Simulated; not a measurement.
# Is ScAgPt in the AlB2 type a stable metal?

The plan: relax ScAgPt in the AlB2 type, check its phonons, and, if the lattice is stable, compute its Eliashberg function and ρ(T).

Calculated with an electronic-structure code; DFT PBEsol, scalar-relativistic, plane waves, PAW; PAW set soft_1.

The structure was built from a prototype and need not be the compound's stable phase.

**1. The structure**

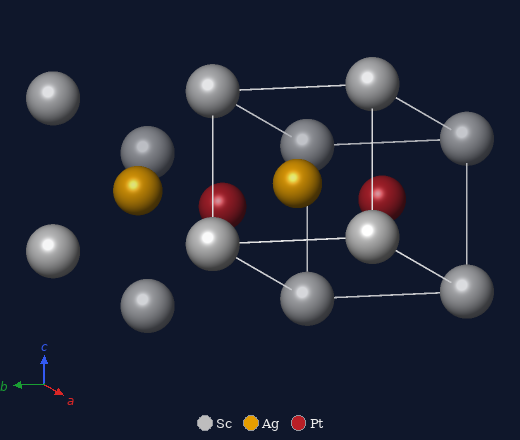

The starting structure, seen from a free direction (scandium light grey, silver orange, platinum red). 1×2×1 cells are drawn. Some periodic images of atoms are drawn too.

Structure file:

```cif
data_structure
_symmetry_space_group_name_H-M 'P 1'
_symmetry_Int_Tables_number 1
_cell_length_a 3.9769
_cell_length_b 3.9769
_cell_length_c 4.1757
_cell_angle_alpha 90.000
_cell_angle_beta 90.000
_cell_angle_gamma 120.000
_cell_volume 57.19
loop_
_atom_site_label
_atom_site_type_symbol
_atom_site_fract_x
_atom_site_fract_y
_atom_site_fract_z
_atom_site_occupancy
Sc1 Sc 0.00000 0.00000 0.00000 1
Ag2 Ag 0.33333 0.66667 0.50000 1
Pt3 Pt 0.66667 0.33333 0.50000 1
```

**2. A first look on a coarse mesh**

One cheap point first: pressure, gap and cost.

Input file input.yaml:

```yaml
crystal:
  lattice:
    - [3.9769, 0.0, 0.0]
    - [-1.98845, 3.44409, 0.0]
    - [0.0, 0.0, 4.17574]
  atoms:
    - { symbol: Sc, position: [0.0, 0.0, 0.0] }
    - { symbol: Ag, position: [0.33333333, 0.66666667, 0.5] }
    - { symbol: Pt, position: [0.66666667, 0.33333333, 0.5] }
kpoints:
  mp_grid: { grid: [6, 6, 4] }
hamiltonian:
  xc: pbesol
  pseudopotentials: { kind: paw, paw: { folder: soft_1 }, xc_functional: pbe }
scf:
  occupations: { method: gaussian, width: 0.1 }
output:
  forces: true
  stress: true
  eigenvalues: true
```

On the command line:

```
$ dft run input.yaml --threads 4 --pin off --max-ram 12288MiB --backend cpu --events-out ev --progress --plain --runs-dir out
```

Numbers of over 12 decimals in the logs are rounded to 6 here.

What it wrote:

```text
[the first part of the log is left out]
Entropy (-TS):   -0.003873 eV (-1.291 meV/atom)
Fermi energy:    15.476935 eV
--- Per-component energies (eV) ---
  E_band       = -675.963371
  E_kinetic    = 1278.631036
  E_local      = -5748.537459  (includes V_loc(G=0)·N_el)
  E_nonlocal   = 386.441956
  E_hartree    = 2491.975982
  E_xc         = -477.096675
  E_vxc        = -580.745343  (∫ρ·V_xc dr)
  E_paw        = -14202.084844  (= ΣΔE_a)
  E_vpaw       = -995.705064  (= ΣTr[D̂ρ^β])
  E_aug_tail   = 0.001624  (compensation charges beyond the density's cutoff)
  E_ewald      = -5748.166731
  E_core_change = 0.738797  (= ΣΔE_core)
  E_smearing   = -0.003873  (= −TS)
  E_closure    = 0.000000  (closes the sum)
  Σ components = -22018.100187   (vs F -22018.100187, Δ=0.00e0)
--- Forces (eV/Å), atoms counted from 1 ---
  atom   1  Sc     0.00000000     0.00000000     0.00000000
  atom   2  Ag    -0.00000000    -0.00000000    -0.00000000
  atom   3  Pt    -0.00000000     0.00000000     0.00000000
  max |Σ_I F_I| component: 2.78e-16 eV/Å
--- Stress (GPa, compression-positive) ---
       38.945956      -0.000000      -0.000000
       -0.000000      38.945956       0.000000
       -0.000000       0.000000     -13.179134
  P = ⅓ Tr σ = 21.5709 GPa (215.709 kbar)
--- Band table (eV; the first three rows and the last of 21) ---
  k-point 0: bands = ["-83.1299", "-77.4526", "-41.0924", "-41.0924", "-40.8258", "-37.3779", "-37.3779", "-37.0809", "-34.8924", "-13.5625", "-13.5625", "-13.5036", "7.0845", "9.0859", "9.5740", "9.5740", "9.5939", "9.5939", "11.3865", "11.3865", "12.7204", "12.8076", "12.8076", "16.0181", "16.0181", "16.2335", "17.0990", "17.4742", "17.4742"]
  k-point 1: bands = ["-83.1299", "-77.4526", "-41.0924", "-41.0924", "-40.8261", "-37.3779", "-37.3779", "-37.0819", "-34.8913", "-13.5622", "-13.5622", "-13.5143", "7.3645", "9.4743", "9.4743", "9.5425", "9.5663", "9.5663", "11.3108", "11.3108", "12.8343", "12.8629", "12.8629", "14.5039", "16.4442", "16.4442", "16.8834", "17.4351", "17.4351"]
  k-point 2: bands = ["-83.1299", "-77.4526", "-41.0924", "-41.0924", "-40.8264", "-37.3778", "-37.3778", "-37.0829", "-34.8901", "-13.5619", "-13.5619", "-13.5250", "7.6304", "9.3831", "9.3831", "9.5329", "9.5329", "10.8269", "11.2532", "11.2532", "11.6632", "12.9030", "12.9030", "13.4959", "16.9712", "16.9712", "17.0072", "17.3249", "17.3249"]
  k-point 20: bands = ["-83.1289", "-77.4550", "-41.1143", "-41.0471", "-40.8239", "-37.4280", "-37.3490", "-37.0852", "-34.8887", "-13.5883", "-13.5874", "-13.5155", "7.6092", "8.7331", "8.7621", "9.4529", "9.7754", "11.4375", "11.7362", "12.6546", "13.2526", "13.5945", "13.9224", "14.8899", "15.2991", "15.5659", "15.8685", "17.2853", "19.1366"]
```

Run time: 1.1 s. Hardware: 4 threads of AMD EPYC 7B13 (Zen 3), shared host; peak memory 0.45 GiB; 3.5 s of CPU time.

Numbers from this step:

```
pressure          : 21.57 GPa
volume per atom   : 19.06 Å³/atom
metallic on mesh  : yes
gap on the k-mesh : 0 eV
```

The start is at 22 GPa on this mesh and has no gap.

**3. Rough relaxation**

Large forces or a large pressure at the start call for a first relaxation with loose thresholds.

Changes to input.yaml since step 2:

```diff
@@ -10,3 +10,3 @@
 kpoints:
-  mp_grid: { grid: [6, 6, 4] }
+  mp_grid: { grid: [6, 6, 6] }
 hamiltonian:
@@ -20 +20,6 @@
   eigenvalues: true
+relax:
+  adjacent_minimum: "off"
+  f_tol: 0.05
+  max_steps: 80
+  cell: { stress_tol: 0.5 }
```

What it wrote:

```text
[...]
Crystal: 3 atoms, lattice volume = 57.194 Å³
Basis set: ecut = 420 eV, 1117 PW (Γ), exchange–correlation on 54×54×60 points (8 copies of the dense FFT grid, shifted against one another)
Bands: 29, of which v1, the nominal top of the filled ones, is band 24 counted from 1 (23 counted from 0)
Symmetry: 12 space group operations
[...]
k-points: 28 of 216 (time reversal used)
[...]
SCF iter   1: F=—  HF=-22023.885582 eV  |F-HF|=—  |Δ(HF+E_count)|=         —  Δρ=2.53e-1  dr2=7.61e1  ethr=3.10e-3  ⟨swp⟩=3.6  Hψ=2645  notcnv=0
[...]
SCF iter  10: F=-22018.053530 eV  HF=-22018.053530 eV  |F-HF|=9.32e-9  |Δ(HF+E_count)|=   7.30e-8  Δρ=3.88e-6  dr2=1.79e-8  ethr=2.08e-10  ⟨swp⟩=6.2  Hψ=3202  notcnv=0
SCF 1 converged in 10 iterations: F = -22018.053530 eV  dr2 = 1.79e-8
[...]
relax step   1: F+E_penalty+E_count = -22018.05352964 eV  Δ(F+E_penalty+E_count) = +0.000e0 eV  max|allowed force component| = 4.009e-16 eV/Å  Δτ_max = 0.0000 Å  P = +21.806 GPa  Ω = 57.194 Å³  (10 SCF iters, dr2 threshold 1.00e-7 eV, accepted)
Crystal: 3 atoms, lattice volume = 61.116 Å³
Basis set: ecut = 420 eV, 1183 PW (Γ), exchange–correlation on 54×54×60 points (8 copies of the dense FFT grid, shifted against one another)
[...]
iter 1 solved again at ethr=6.82e-4 eV; its pass at ethr=3.10e-3 eV (dr2=3.27e-1 eV) is discarded
[...]
SCF iter   7: F=-22019.121383 eV  HF=-22019.121384 eV  |F-HF|=7.42e-8  |Δ(HF+E_count)|=   3.15e-7  Δρ=1.35e-5  dr2=2.02e-7  ethr=6.25e-10  ⟨swp⟩=5.3  Hψ=3118  notcnv=0
SCF 2 converged in 7 iterations: F = -22019.121383 eV  dr2 = 2.02e-7
relax step   2: F+E_penalty+E_count = -22019.12138346 eV  Δ(F+E_penalty+E_count) = -1.068e0 eV  max|allowed force component| = 2.930e-17 eV/Å  Δτ_max = 0.0000 Å  P = +4.356 GPa  Ω = 61.116 Å³  energy of the carried Pulay correction = -1.497e-3 eV  (7 SCF iters, dr2 threshold 3.00e-7 eV, accepted)
Crystal: 3 atoms, lattice volume = 60.433 Å³
Basis set: ecut = 420 eV, 1195 PW (Γ), exchange–correlation on 54×54×60 points (8 copies of the dense FFT grid, shifted against one another)
[...]
SCF iter   6: F=-22019.582332 eV  HF=-22019.582332 eV  |F-HF|=4.30e-8  |Δ(HF+E_count)|=   3.14e-7  Δρ=8.75e-6  dr2=8.21e-8  ethr=6.25e-10  ⟨swp⟩=4.3  Hψ=2712  notcnv=0
SCF 3 converged in 6 iterations: F = -22019.582332 eV  dr2 = 8.21e-8
relax step   3: F+E_penalty+E_count = -22019.58233201 eV  Δ(F+E_penalty+E_count) = -4.609e-1 eV  max|allowed force component| = 1.820e-16 eV/Å  Δτ_max = 0.0000 Å  P = +0.838 GPa  Ω = 60.433 Å³  energy of the carried Pulay correction = -1.416e-3 eV  (6 SCF iters, dr2 threshold 3.00e-7 eV, accepted)
[... from here on, the SCF cycles and remarks between the steps are left out ...]
relax step   4: F+E_penalty+E_count = -22019.89413881 eV  Δ(F+E_penalty+E_count) = -3.118e-1 eV  max|allowed force component| = 1.234e-16 eV/Å  Δτ_max = 0.0000 Å  P = -0.138 GPa  Ω = 58.910 Å³  energy of the carried Pulay correction = -1.030e-3 eV  (6 SCF iters, dr2 threshold 3.00e-7 eV, accepted)
relax step   5: F+E_penalty+E_count = -22020.17090935 eV  Δ(F+E_penalty+E_count) = -2.768e-1 eV  max|allowed force component| = 1.264e-16 eV/Å  Δτ_max = 0.0000 Å  P = -0.212 GPa  Ω = 57.045 Å³  energy of the carried Pulay correction = -5.017e-4 eV  (7 SCF iters, dr2 threshold 3.00e-7 eV, accepted)
relax step   6: F+E_penalty+E_count = -22020.39980921 eV  Δ(F+E_penalty+E_count) = -2.289e-1 eV  max|allowed force component| = 2.930e-17 eV/Å  Δτ_max = 0.0000 Å  P = +0.000 GPa  Ω = 55.103 Å³  energy of the carried Pulay correction = +7.916e-5 eV  (7 SCF iters, dr2 threshold 3.00e-7 eV, accepted)
relax step   7: F+E_penalty+E_count = -22020.60198060 eV  Δ(F+E_penalty+E_count) = -2.022e-1 eV  max|allowed force component| = 1.079e-17 eV/Å  Δτ_max = 0.0000 Å  P = +0.125 GPa  Ω = 53.036 Å³  energy of the carried Pulay correction = +7.350e-4 eV  (7 SCF iters, dr2 threshold 3.00e-7 eV, accepted)
relax step   8: F+E_penalty+E_count = -22020.70190521 eV  Δ(F+E_penalty+E_count) = -9.992e-2 eV  max|allowed force component| = 7.247e-17 eV/Å  Δτ_max = 0.0000 Å  P = +2.321 GPa  Ω = 50.843 Å³  energy of the carried Pulay correction = +1.473e-3 eV  (6 SCF iters, dr2 threshold 3.00e-7 eV, accepted)
relax step   9: F+E_penalty+E_count = -22020.70249418 eV  Δ(F+E_penalty+E_count) = -5.890e-4 eV  max|allowed force component| = 1.565e-16 eV/Å  Δτ_max = 0.0000 Å  P = -2.119 GPa  Ω = 52.442 Å³  energy of the carried Pulay correction = +8.453e-4 eV  (6 SCF iters, dr2 threshold 3.00e-7 eV, accepted)
relax step  10: F+E_penalty+E_count = -22020.70776278 eV  Δ(F+E_penalty+E_count) = -5.269e-3 eV  max|allowed force component| = 5.281e-17 eV/Å  Δτ_max = 0.0000 Å  P = -0.033 GPa  Ω = 51.713 Å³  energy of the carried Pulay correction = +1.135e-3 eV  (6 SCF iters, dr2 threshold 3.00e-7 eV, accepted)
relax step  11: F+E_penalty+E_count = -22020.72605924 eV  Δ(F+E_penalty+E_count) = -1.830e-2 eV  max|allowed force component| = 3.662e-17 eV/Å  Δτ_max = 0.0000 Å  P = +0.653 GPa  Ω = 51.713 Å³  stress off target by 1.04e0 GPa  SCF on the basis re-selected at this cell (its energy is not comparable with the rows above)  (6 SCF iters)
relax step  12: F+E_penalty+E_count = -22020.72706057 eV  Δ(F+E_penalty+E_count) = -1.001e-3 eV  max|allowed force component| = 9.849e-17 eV/Å  Δτ_max = 0.0000 Å  P = +0.070 GPa  Ω = 51.860 Å³  energy of the carried Pulay correction = -6.402e-5 eV  (6 SCF iters, dr2 threshold 3.00e-7 eV, accepted)
[...]
SCF iter   7: F=-22020.727110 eV  HF=-22020.727110 eV  |F-HF|=0.00e0  |Δ(HF+E_count)|=  3.64e-12  Δρ=2.31e-9  dr2=1.27e-15  ethr=1.00e-12  ⟨swp⟩=1.0  Hψ=1736  notcnv=0
SCF 13 converged in 7 iterations: F = -22020.727110 eV  dr2 = 1.27e-15
relax step  13: F+E_penalty+E_count = -22020.72711048 eV  Δ(F+E_penalty+E_count) = -4.991e-5 eV  max|allowed force component| = 9.464e-17 eV/Å  Δτ_max = 0.0000 Å  P = +0.069 GPa  Ω = 51.860 Å³  stress off target by 1.04e-1 GPa  SCF on the basis re-selected at this cell (its energy is not comparable with the rows above)  (7 SCF iters)
[...]
SCF converged after 7 iterations
Free energy (F): -22020.727110 eV
[...]
Internal energy: -22020.717943 eV  (E = F + TS)
E sigma→0 (E₀):  -22020.722527 eV
Entropy (-TS):   -0.009168 eV (-3.056 meV/atom)
Fermi energy:    16.943063 eV
[...]
--- Stress (GPa, compression-positive) ---
        0.103660      -0.000000      -0.000000
       -0.000000       0.103660      -0.000000
       -0.000000      -0.000000       0.001078
  P = ⅓ Tr σ = 0.0695 GPa (0.695 kbar)
--- Band table (eV; the first three rows and the last of 28) ---
  k-point 0: bands = [... 20 lower, 13.2804, 15.3912, 15.3912, 16.7855, 16.8540, 16.8540, 20.3073, 20.3073, ... 1 higher]
  k-point 1: bands = [... 20 lower, 13.4049, 14.7212, 14.7212, 17.4949, 17.7790, 17.7790, 19.7564, 19.7564, ... 1 higher]
  k-point 2: bands = [... 20 lower, 13.9181, 13.9181, 14.9303, 18.6934, 18.9217, 18.9217, 19.3196, 19.3196, ... 1 higher]
  k-point 27: bands = [... 20 lower, 14.4237, 15.5589, 16.1975, 17.6010, 17.6152, 17.9030, 18.4791, 20.5250, ... 1 higher]
--- Relaxed structure (11 steps of the walk, 11 accepted, 2 SCFs on fresh bases) ---
  F+E_penalty+E_count = -22020.72711048 eV   max|allowed force component| = 9.464e-17 eV/Å   (the final SCF, on the basis selected at the relaxed cell)
  cell:  # Å, volume = 51.8600 Å³
    - [4.575657, 0, 1.2104060315449811e-17]
    - [-2.287828, 3.962635, -6.052030157724907e-18]
    - [1.2709259973998049e-17, 0, 2.860193]
  atoms:
    - { symbol: Sc, position: [0, 0, 0] }
    - { symbol: Ag, position: [0.333333, 0.666667, 0.5] }
    - { symbol: Pt, position: [0.666667, 0.333333, 0.5] }
```

Wall time 16 s (4 threads); peak memory 0.48 GiB.

The steps of the relaxation:

| step | energy less that of the first step (eV) | largest force component (eV/Å) | pressure (GPa) | volume (Å³) |
| --- | --- | --- | --- | --- |
| 1 | 0.0000 | 0.0000 | 21.81 | 57.19 |
| 2 | -1.0679 | 0.0000 | 4.36 | 61.12 |
| 3 | -1.5288 | 0.0000 | 0.84 | 60.43 |
| 4 | -1.8406 | 0.0000 | -0.14 | 58.91 |
| 5 | -2.1174 | 0.0000 | -0.21 | 57.05 |
| 6 | -2.3463 | 0.0000 | 0.00 | 55.10 |
| 7 | -2.5485 | 0.0000 | 0.12 | 53.04 |
| 8 | -2.6484 | 0.0000 | 2.32 | 50.84 |
| 9 | -2.6490 | 0.0000 | -2.12 | 52.44 |
| 10 | -2.6542 | 0.0000 | -0.03 | 51.71 |
| 11* | -2.6725 | 0.0000 | 0.65 | 51.71 |
| 12 | -2.6735 | 0.0000 | 0.07 | 51.86 |
| 13* | -2.6736 | 0.0000 | 0.07 | 51.86 |

Relaxation steps marked * repeat the geometry before them on a plane-wave basis chosen anew for their cell, so energy and pressure can jump there.

The run keeps the 12 symmetry operations that it works with, so distortions that break them were not tested.

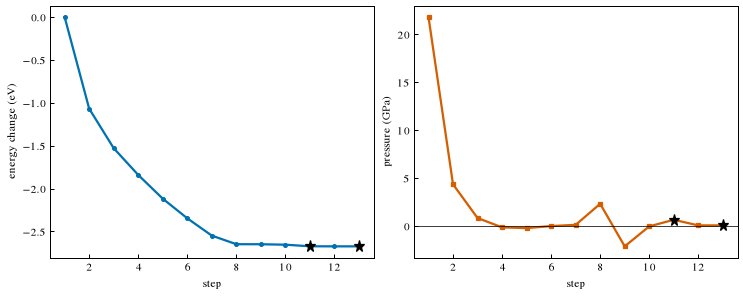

Energy and pressure along the relaxation. Stars mark steps on a basis chosen anew.

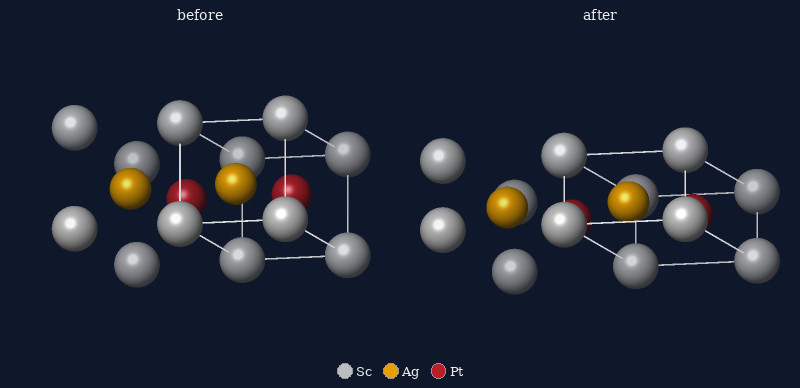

The structure before and after the relaxation, drawn at the same scale.

| cell as run | before | after | change |
| --- | --- | --- | --- |
| a (Å) | 3.977 | 4.576 | +15.1 % |
| b (Å) | 3.977 | 4.576 | +15.1 % |
| c (Å) | 4.176 | 2.860 | -31.5 % |
| volume (Å³/atom) | 19.06 | 17.29 | -9.3 % |

The relaxed structure:

```xyz
3
Lattice="4.5757 0.0000 0.0000 -2.2878 3.9626 0.0000 0.0000 0.0000 2.8602" Properties=species:S:1:pos:R:3 pbc="T T T"
Sc    0.0000    0.0000    0.0000
Ag    0.0000    2.6418    1.4301
Pt    2.2878    1.3209    1.4301
```

This step gave:

```
pressure        : 0.06947 GPa
volume per atom : 17.29 Å³/atom
```

The largest force is now zero by symmetry and the largest stress component 0.10 GPa.

**4. Relaxing cell and atoms**

The structure is brought to rest under this functional.

input.yaml, the sections that differ from step 3:

```yaml
crystal:
  lattice:
    - [4.5756566826, 0.0, 0.0]
    - [-2.2878283413, 3.9626349261, 0.0]
    - [0.0, 0.0, 2.8601927306]
  atoms:
    - { symbol: Sc, position: [0.0, 0.0, 0.0] }
    - { symbol: Ag, position: [0.3333333333, 0.6666666667, 0.5] }
    - { symbol: Pt, position: [0.6666666667, 0.3333333333, 0.5] }
kpoints:
  mp_grid: { grid: [9, 9, 10] }
relax:
  adjacent_minimum: "off"
  f_tol: 0.005
  max_steps: 80
  cell: { stress_tol: 0.05 }
# hamiltonian, scf, output: as in step 3
```

What it wrote:

```text
[the first part of the log is left out]
  E_paw        = -14200.127632  (= ΣΔE_a)
  E_vpaw       = -992.317235  (= ΣTr[D̂ρ^β])
  E_aug_tail   = 0.001484  (compensation charges beyond the density's cutoff)
  E_ewald      = -6280.359445
  E_core_change = 0.738797  (= ΣΔE_core)
  E_smearing   = -0.010998  (= −TS)
  E_closure    = 0.000000  (closes the sum)
  Σ components = -22020.700646   (vs F -22020.700646, Δ=0.00e0)
[...]
--- Stress (GPa, compression-positive) ---
       -0.009639      -0.000000       0.000000
       -0.000000      -0.009639       0.000000
        0.000000       0.000000       0.000879
  P = ⅓ Tr σ = -0.0061 GPa (-0.061 kbar)
--- Band table (eV; the first three rows and the last of 72) ---
[...]
--- Relaxed structure (4 steps of the walk, 4 accepted, 1 SCFs on fresh bases) ---
[...]
cell:  # Å, volume = 52.1356 Å³
    - [4.565783, 0, -6.357933471711003e-19]
    - [-2.282891, 3.954084, 3.1789667358555048e-19]
    - [-3.9742743739148905e-19, 0, 2.887843]
  atoms:
    - { symbol: Sc, position: [0, 0, 0] }
    - { symbol: Ag, position: [0.333333, 0.666667, 0.500000] }
    - { symbol: Pt, position: [0.666667, 0.333333, 0.500000] }
```

The job ended after 13 s (4 threads; peak memory 0.55 GiB).

Step by step:

| step | energy less that of the first step (eV) | largest force component (eV/Å) | pressure (GPa) | volume (Å³) |
| --- | --- | --- | --- | --- |
| 1 | 0.0000 | 0.0000 | 0.37 | 51.86 |
| 2 | -0.0021 | 0.0000 | -0.37 | 52.32 |
| 3 | -0.0025 | 0.0000 | 0.20 | 52.07 |
| 4 | -0.0026 | 0.0000 | -0.01 | 52.14 |
| 5 | -0.0026 | 0.0000 | -0.01 | 52.14 |

The log counts 1 steps on a newly chosen plane-wave basis, not all of them marked here; energy and pressure can jump at such steps.

| conventional cell, symmetrised | before | after | change |
| --- | --- | --- | --- |
| a (Å) | 4.576 | 4.566 | -0.2 % |
| b (Å) | 4.576 | 4.566 | -0.2 % |
| c (Å) | 2.860 | 2.888 | +1.0 % |
| volume (Å³/atom) | 17.29 | 17.38 | +0.5 % |

The relaxed structure:

```
Sc Ag Pt
1.0
     4.56578    0.00000    0.00000
    -2.28289    3.95408    0.00000
     0.00000    0.00000    2.88784
Sc Ag Pt
1 1 1
Direct
  0.00000 0.00000 0.00000
  0.33333 0.66667 0.50000
  0.66667 0.33333 0.50000
```

This step gave:

```yaml
pressure: -0.006133 GPa
volume_per_atom: 17.38 Å³/atom
```

The largest force is now zero by symmetry and the largest stress component 0.0096 GPa.

**5. Tight relaxation**

No force is left; the cell is relaxed once more with another smearing and tight thresholds.

input.yaml, the sections that differ from step 4:

```yaml
crystal:
  lattice:
    - [4.565782824, 0.0, 0.0]
    - [-2.282891412, 3.9540839138, 0.0]
    - [0.0, 0.0, 2.8878430198]
  atoms:
    - { symbol: Sc, position: [0.0, 0.0, 0.0] }
    - { symbol: Ag, position: [0.3333333333, 0.6666666667, 0.5] }
    - { symbol: Pt, position: [0.6666666667, 0.3333333333, 0.5] }
scf:
  occupations: { method: methfessel_paxton, width: 0.2 }
relax:
  adjacent_minimum: "off"
  f_tol: 0.001
  max_steps: 60
  cell: { stress_tol: 0.01 }
# kpoints, hamiltonian, output: as in step 4
```

What it wrote:

```text
[the first part of the log is left out]
  E_paw        = -14200.125800  (= ΣΔE_a)
  E_vpaw       = -992.315630  (= ΣTr[D̂ρ^β])
  E_aug_tail   = 0.001484  (compensation charges beyond the density's cutoff)
  E_ewald      = -6280.210396
  E_core_change = 0.738797  (= ΣΔE_core)
  E_smearing   = 0.000447  (= −TS)
  E_closure    = 0.000000  (closes the sum)
  Σ components = -22020.695045   (vs F -22020.695045, Δ=0.00e0)
[...]
--- Stress (GPa, compression-positive) ---
       -0.001963      -0.000000      -0.000000
       -0.000000      -0.001963       0.000000
       -0.000000       0.000000      -0.001837
  P = ⅓ Tr σ = -0.0019 GPa (-0.019 kbar)
--- Band table (eV; the first three rows and the last of 72) ---
[...]
--- Relaxed structure (3 steps of the walk, 3 accepted, 1 SCFs on fresh bases) ---
[...]
cell:  # Å, volume = 52.1384 Å³
    - [4.565460, 0, 0]
    - [-2.282730, 3.953804, 0]
    - [0, 0, 2.888406]
  atoms:
    - { symbol: Sc, position: [0, 0, 0] }
    - { symbol: Ag, position: [0.333333, 0.666667, 0.5] }
    - { symbol: Pt, position: [0.666667, 0.333333, 0.5] }
```

Wall time 10 s (4 threads); peak memory 0.55 GiB; 33 s of CPU time.

Little changed from the start: no atom moved by 0.005 Å and no cell edge by 0.1 %.

Numbers from this step:

```
pressure : -0.001921 GPa
```

The largest force is now zero by symmetry and the largest stress component 0.0020 GPa, small enough for phonons.

[end of part 1 of 3]

[Logs are printed without paths, hosts, clocks, repeated set-up lines and the standing remarks that a program may print on its own settings, such as how far it seeks lower states.]

[Hosts, paths, dates, database ids (printed as entryN), source tags and the programs' standing remarks are cut or masked in the printed files.]
